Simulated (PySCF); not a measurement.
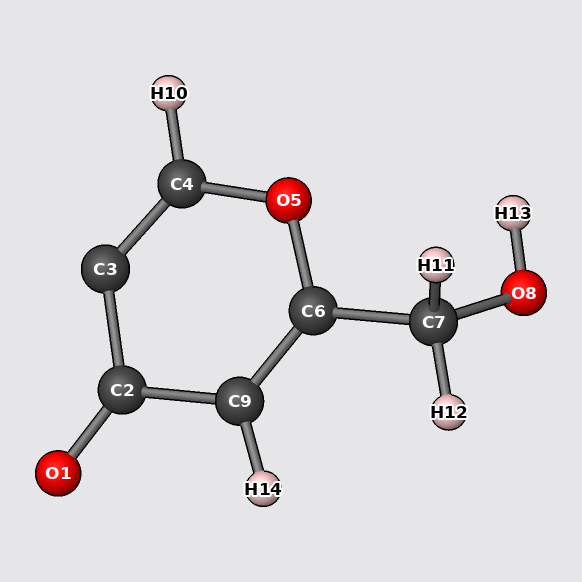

The questions are on Mulliken spin populations. State: neutral, doublet. Computed geometry: GFN2-xTB optimisation. No frequency run is at hand to confirm it as a minimum. Level of theory: UKS B3LYP, pcH-1 on C H O, non-relativistic (PySCF 2.14.0).

List the Mulliken spin populations.

```
atom  value (e)
  O1       0.02
  C2      −0.01
  C3       0.96
  C4      −0.09
  O5       0.04
  C6      −0.01
  C7       0.00
  O8       0.00
  C9       0.05
 H10       0.02
 H11       0.00
 H12       0.00
 H13       0.00
 H14       0.01
```

Mulliken values depend strongly on the basis set.

Cost: the PySCF run behind this (14 atoms in its input) took 63 s of wall time on one thread of Arm Neoverse V2, with a peak memory of 1 GiB. The host was shared, so the time is rough.
